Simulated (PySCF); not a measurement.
**HfH₂Cl₃O (charge +1): single-point calculation**

- system: HfH₂Cl₃O, charge +1
- method: RKS PBE0, Hf def2-SVP with ECP60, Cl def2-SVP, O def2-SVP, H def2-SVP; non-relativistic Hamiltonian with a scalar-relativistic core potential; density fitting (PySCF 2.14.0)

It belongs to a series of runs on one base structure; here: the relaxed geometry in its symmetry frame.

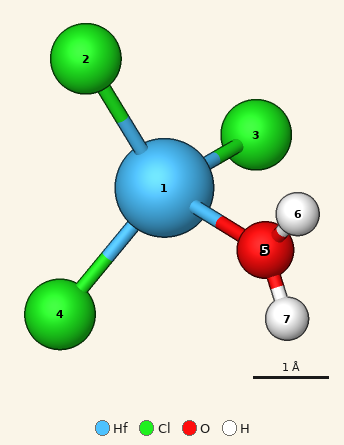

*The structure as given in the input (ball-and-stick view, seen at a tilt; atoms are numbered from 1 in the order of the input). Sticks mark near contacts.*

Input:
```python
mol = gto.M(atom='''
Hf    -0.05359     0.05333    -0.05333
Cl     1.19770     1.48617     1.22279
Cl    -1.43200    -1.23941     1.23941
Cl     1.19770    -1.22279    -1.48617
O     -1.29785     1.32477    -1.32477
H     -1.63057     2.21408    -1.10521
H     -1.63057     1.10521    -2.21408''',
    basis={'Hf': 'def2-SVP', 'Cl': 'def2-SVP', 'O': 'def2-SVP', 'H': 'def2-SVP'},
    ecp={'Hf': 'def2-SVP'},
    charge=1, spin=0)
mf = dft.RKS(mol, xc='PBE0')
mf.grids.atom_grid = (50, 194)  # f atoms: at least (60, 302), unpruned
mf = mf.density_fit()  # Hf def2-universal-JKFIT, Cl def2-universal-JKFIT, O def2-universal-JKFIT, H def2-universal-JKFIT
mf.conv_tol = 1e-08; mf.max_cycle = 55
mf.kernel(dm0)
```

The script is an equivalent of the set-up of the self-consistent field. The run itself was carried out by a driver, which started from the orbitals of the step before it where there was one and computed the further properties.

Hardware: 2 threads of Arm Neoverse V1, 24 GiB of memory available, shared host.

Launched with:
```bash
OMP_NUM_THREADS=2 python <driver script>
```

The program's output:
```
init E= -1518.45008430607
  HOMO = -0.526432638359123  LUMO = -0.360120011740385  gap/eV = 4.52560
cycle= 1 E= -1503.70775065009  delta_E= 14.7  |g|= 1.18  |ddm|= 3.25
  HOMO = -0.523891524910839  LUMO = -0.163994805363697  gap/eV = 9.79329
cycle= 2 E= -1503.4248390421  delta_E= 0.283  |g|= 1.38  |ddm|= 2.61
  HOMO = -0.50714102616837  LUMO = -0.279042333101884  gap/eV = 6.20688
cycle= 3 E= -1504.00127524621  delta_E= -0.576  |g|= 0.177  |ddm|= 1.79
  HOMO = -0.512931740026772  LUMO = -0.258959236380411  gap/eV = 6.91094
cycle= 4 E= -1504.01040367164  delta_E= -0.00913  |g|= 0.034  |ddm|= 0.226
  HOMO = -0.513422249555271  LUMO = -0.263368013598218  gap/eV = 6.80432
cycle= 5 E= -1504.010739239  delta_E= -0.000336  |g|= 0.00617  |ddm|= 0.044
  HOMO = -0.513355615120142  LUMO = -0.262901946034816  gap/eV = 6.81519
cycle= 6 E= -1504.01074847882  delta_E= -9.24e-06  |g|= 0.00199  |ddm|= 0.00829
  HOMO = -0.513186077259744  LUMO = -0.262792647328357  gap/eV = 6.81355
cycle= 7 E= -1504.01074950553  delta_E= -1.03e-06  |g|= 0.000717  |ddm|= 0.00305
  HOMO = -0.513193940402991  LUMO = -0.262813694576716  gap/eV = 6.81319
cycle= 8 E= -1504.01074965516  delta_E= -1.5e-07  |g|= 0.000151  |ddm|= 0.000871
  HOMO = -0.51320245498819  LUMO = -0.262832765161046  gap/eV = 6.81291
cycle= 9 E= -1504.01074966113  delta_E= -5.97e-09  |g|= 4.01e-05  |ddm|= 0.000181
  HOMO = -0.513196810111089  LUMO = -0.262836215144118  gap/eV = 6.81266
```

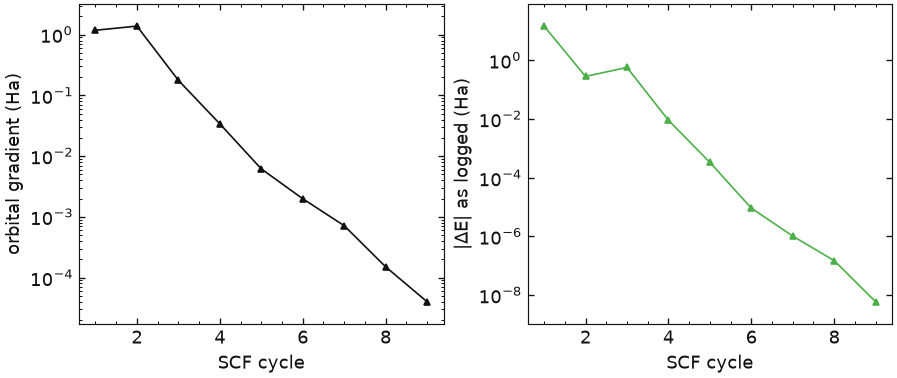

*Convergence of the self-consistent field: orbital gradient and size of the energy change against the SCF cycle.*

The residual falls almost steadily, with no more than small rises.

```
Extra cycle  E= -1504.01074966048  delta_E= 6.5e-10  |g|= 6.22e-05  |ddm|= 0.000105
converged SCF energy = -1504.01074966048
```

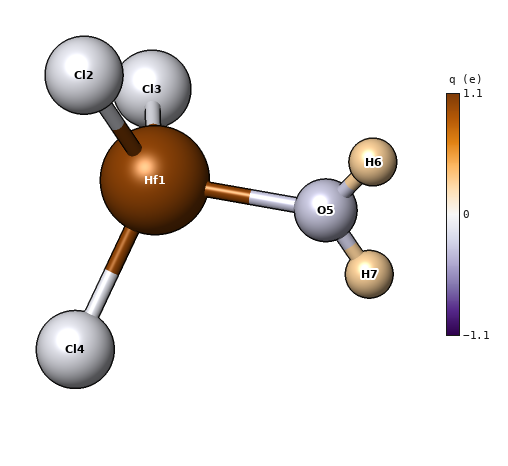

*Mulliken charges, as the colour of each atom (ball-and-stick view, seen at a tilt; atoms are numbered from 1 in the order of the input).*

By element: Hf +1.03, Cl −0.11, O −0.29 and H +0.29 e.

Key numbers:

| quantity | value |
| --- | --- |
| outcome | converged |
| total energy | −1504.010750 hartree |
| HOMO | −13.96 eV |
| LUMO | −7.15 eV |
| wall time | 1.9 s (CPU time 3.8 s) |
| peak memory | 0.76 GiB |
